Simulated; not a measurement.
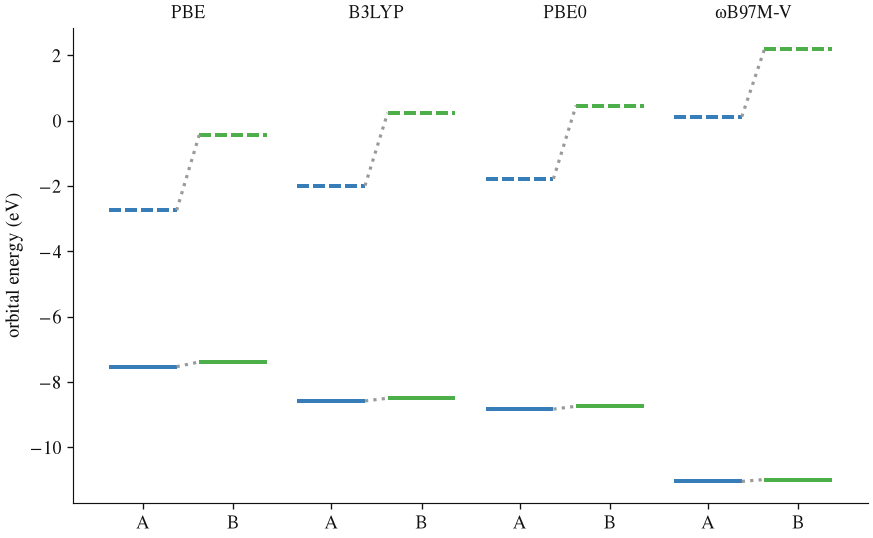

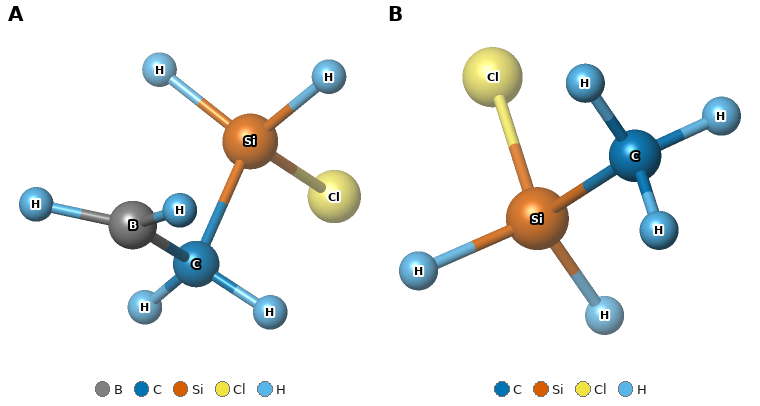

One change: A, CH₆BClSi (SMILES BC[SiH2]Cl), becomes B, CH₅ClSi (SMILES C[SiH2]Cl). BH₂ on C is replaced by H. HOMO (solid) and LUMO (dashed) computed in def2-TZVPP at PBE0-D4/def2-TZVP geometries, both minima by their frequencies, gas phase. Empty levels above zero depend strongly on the basis.

Q: What does the change do to HOMO and LUMO?

A: PBE: the HOMO rises by 0.14 eV, the LUMO rises by 2.31 eV, and the separation goes from 4.79 to 6.95 eV. B3LYP: the HOMO rises by 0.08 eV, the LUMO rises by 2.23 eV, and the separation goes from 6.59 to 8.74 eV. PBE0: the HOMO rises by 0.09 eV, the LUMO rises by 2.24 eV, and the separation goes from 7.05 to 9.21 eV. ωB97M-V: the HOMO rises by 0.06 eV, the LUMO rises by 2.06 eV, and the separation goes from 11.17 to 13.17 eV.

Q: Do the functionals agree on the effect?

A: They agree on the direction for both levels; the HOMO shift lies between 0.06 and 0.14 eV and the LUMO shift between 2.06 and 2.31 eV, while the separations themselves differ by up to 6.4 eV between functionals.

Note: one conformer of each flexible molecule.
